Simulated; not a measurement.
BFH4OSi

| atom | x (Å) | y (Å) | z (Å) |
| --- | --- | --- | --- |
| B | -0.7854 | 1.3556 | -0.1410 |
| O | -0.1530 | 0.4065 | 0.6058 |
| Si | 0.5726 | -1.0649 | 0.2110 |
| F | 2.1846 | -0.8698 | 0.3728 |
| H | -0.9484 | 1.1860 | -1.3384 |
| H | -1.1764 | 2.3536 | 0.4288 |
| H | 0.1168 | -2.0685 | 1.2109 |
| H | 0.2780 | -1.4254 | -1.2074 |

Theory: RKS BLYP-D4/def2-SVP.

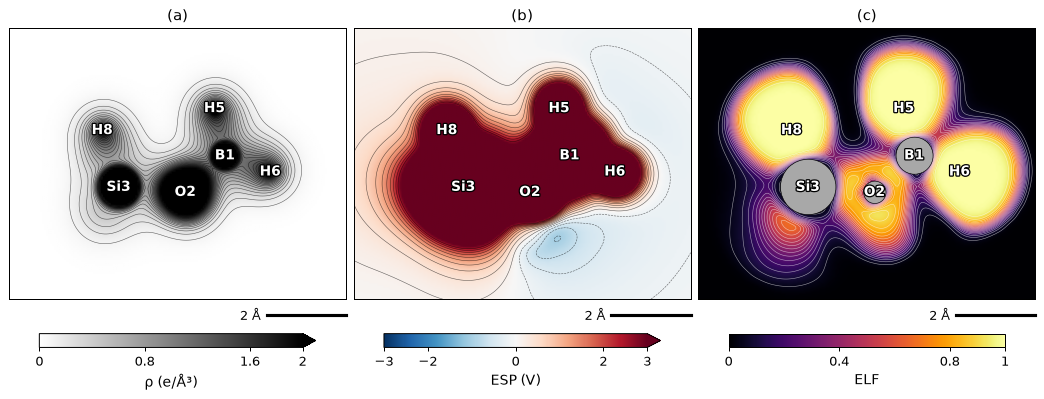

Figure 1. (a) electron density; (b) electrostatic potential; (c) electron localisation function on the plane of atoms O2, B1 and H6. Grey discs cover the atomic cores in the ELF map.

Q: Describe what can be read from this map.

A:
- Atoms in the plane: B, O, Si and H.
- B–O (1.36 Å): the density is about 2 e/Å³ at the midpoint; the ELF peaks at about 0.90 between the atoms, as expected for a shared but strongly polarised pair.
- Si–O (1.69 Å): ρ is about 1 e/Å³ halfway; the ELF peaks at about 0.90 between the atoms, as expected for a shared but strongly polarised pair.
- B–H (1.21 Å): ρ at the midpoint is about 1.2 e/Å³; the ELF climbs to about 1 towards the hydrogen, as it does in any bond to H; an ordinary covalent bond to hydrogen.
- Si–H (1.49 Å): ρ at the midpoint is about 0.78 e/Å³; the ELF climbs to about 1 towards the hydrogen.
- The ELF also peaks beside O2, away from the bonds: lone-pair regions.
- In this plane, outside the dense part of the molecule, the potential is most negative (−1.0 V) near O2.

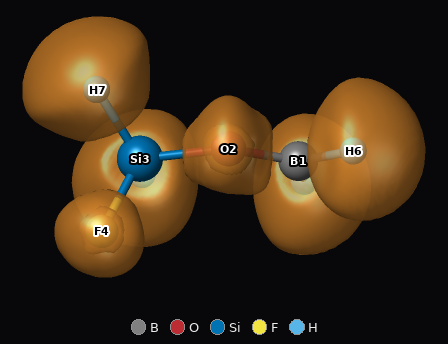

Figure 2. Isosurface of the ELF at 0.75 (orange), seen from one side. Core shells and regions of very low density are left out.

Q: Identify the bonds, lone pairs and shells in this picture.

A: At this value the surface marks out four regions around hydrogen nuclei, one region on O in which the atom's valence shell and bonds are merged and one region wrapped around F (its lone pairs, merged into a ring or cap). Along the contacts the grid gives the following. Si–F (1.63 Å): the ELF peaks at about 0.90 in the valence shell of F, 0.6 Å from its nucleus, and is about 0.35 at the midpoint.

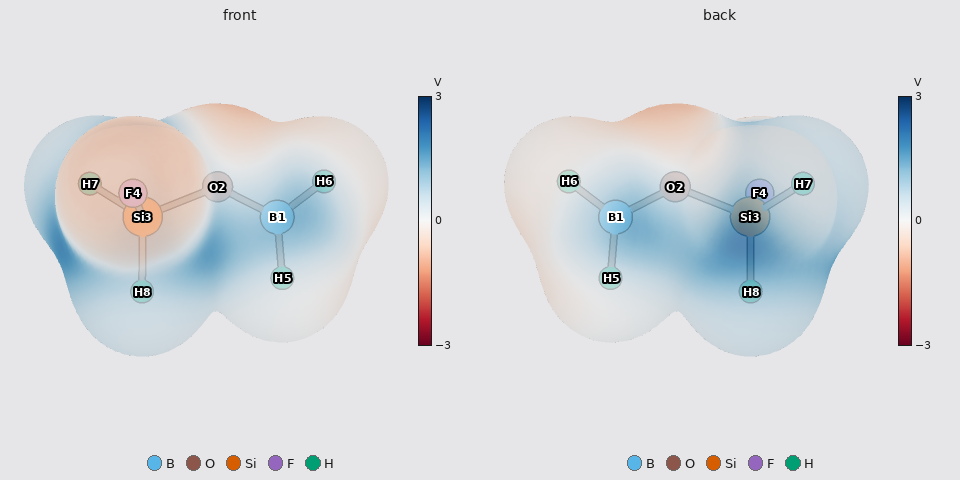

Figure 3. The electrostatic potential painted on the density surface at 0.002 e/bohr³, seen from the front and from behind; the colour scale runs from red (negative) to blue (positive).

Q: Where is the surface potential most negative and most positive?

A: The most negative region (about −0.8 V) lies over O2 and F4, the most positive (about +2.0 V) over Si3.

Time and hardware: the BLYP-D4/def2-SVP relaxation behind this (8 atoms in its input) took 72 s of wall time on one thread of Arm Neoverse N1. The command was `dft run input.yaml --threads 1 --pin off --max-ram 2048MiB --backend cpu --events-out ev --progress --plain --runs-dir out`. The host was shared, so the time is rough. The program was a development build.
